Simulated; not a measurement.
# Geometry relaxation, with input and output: Mn (part 1 of 4)

The run: geometry relaxation of Mn (slab, 5 atoms in the cell). Method and program: DFT, PBE, PAW with the program's default frozen-core files, scalar-relativistic, spin-polarised.

It belongs to a series of runs on one base structure; here: atoms relaxed, PAW files. Figures and captions count atoms from 1; the log counts them from 0 in places.

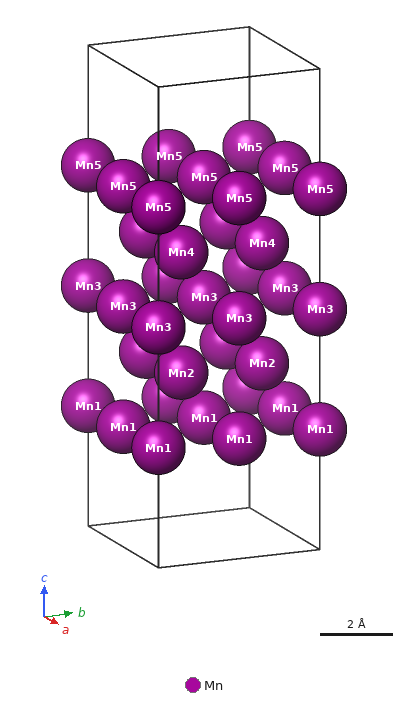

Figure 1. The structure as given in the input (spheres-only view of the 2 × 2 repeat of the cell, with the vacuum cut short, seen slightly off an axis; atoms are numbered from 1 in the order of the input).

## Input
```yaml
crystal:
  lattice:
    - [2.4772991497, 0.0, 0.0]
    - [0.0, 2.4772991497, 0.0]
    - [0.0, 0.0, 20.0069]
  atoms:
    - { symbol: Mn, position: [0.0, 0.0, 0.3248889107], spin: 3.0 }
    - { symbol: Mn, position: [0.5, 0.5, 0.4124444551], spin: 3.0 }
    - { symbol: Mn, position: [0.0, 0.0, 0.5], spin: 3.0 }
    - { symbol: Mn, position: [0.5, 0.5, 0.5875555449], spin: 3.0 }
    - { symbol: Mn, position: [0.0, 0.0, 0.6751110893], spin: 3.0 }
magnetization:
  spin_polarized: true
kpoints:
  mp_grid: { grid: [15, 15, 1] }
scf:
  occupations: { method: fermi_dirac, width: 0.08 }
hamiltonian:
  xc: pbe
  pseudopotentials: { kind: paw }
output:
  forces: true
  stress: true
  eigenvalues: true
relax:
  f_tol: 0.01
  max_steps: 40
efield:
  axis: 3
  amplitude: 0
  dipole_correction: true
```

Machine: 2 threads of Arm Neoverse V1, 24 GiB of memory available, shared host.

Command:
```bash
dft run input.yaml --threads 2 --pin off --max-ram 4096MiB --backend cpu --events-out ev --progress --plain --runs-dir out
```

## Output
```
Warning: output.stress: scf.convergence.dr2_threshold = 1e-7 eV (the SCF's general default) is looser than the 5e-10 eV advised for a printed stress (1e-10 eV for each atom of the cell: 5). What an SCF threshold leaves in a stress goes as its square root, and in the free energy as the threshold itself, and one threshold admits the most on a small cell: of the crystals measured, under no hybrid functional and no lock of the moments, on runs that ended without the residual-converged pass, on stresses that held no estimate of that error, the worst erred by over 100 MPa in a component at 1e-7 eV an atom and by under 5 at 1e-10. Every solve of this run answers to scf.convergence.dr2_threshold, and the tensor of one is reported: a single SCF on the reported geometry and on this run's grids (its basis.xc_grid and basis.ecutrho_ratio typed), with scf.convergence.dr2_threshold at 5e-10 eV or tighter, prints it and tightens no other solve. Else set scf.convergence.dr2_threshold to 5e-10 eV or tighter. The threshold is an SCF's pass mark: one that does not reach it within its budget of iterations ends unconverged, or closes short of it on a stop that the run arms, and scf.convergence.dr2_threshold's page says what that costs each kind of run
Engine: dft, aarch64-unknown-linux-gnu
Pseudopotentials: kind: paw
Pseudopotential: Mn, paw, valence charge 15, recommended cutoff 420 eV (normal), Mn.paw
Functional definition: PBE
  parameter kappa = 0.804
  parameter beta = 0.06672455060314922
  exchange = pbe_x(kappa = kappa, mu = beta*pi^2/3)
  correlation = pbe_c(beta = beta)
Crystal: 5 atoms, lattice volume = 122.783 Å³
Basis set: ecut = 420 eV, 2371 PW (Γ), exchange–correlation on 36×36×270 points (8 copies of the dense FFT grid, shifted against one another)
Bands: 54, of which v1, the nominal top of the filled ones, is band 38 counted from 1 (37 counted from 0)
Symmetry: 8 space group operations
k-points: 36 of 225
Non-local potential: Mn, projectors of the file, l = 0: 3, l = 1: 2, l = 2: 3, l = 3: 1
PAW form: soft (Blöchl's): semilocal exchange-correlation on the pseudo side does not see the compensation charge
PAW one-centre angular grid: Mn, 590 points (default); XC on 64 Gauss nodes
Initial density: superposition of atomic densities (neutral atoms: chi_scale 0, normalization atom)
Starting moments: Σ|m| = 15 μB on 5 of 5 sites
Initial wavefunctions: pseudopotential atomic-orbital guess
Functional: x = pbe(κ = 0.804, μ = 0.2195149727645171), c = pbe(β = 0.06672455060314922)
```

Timing: the run behind this (5 atoms in its input) took 3.1 min of wall time on 2 threads of Arm Neoverse V1. The machine was shared, and the program was a development build.
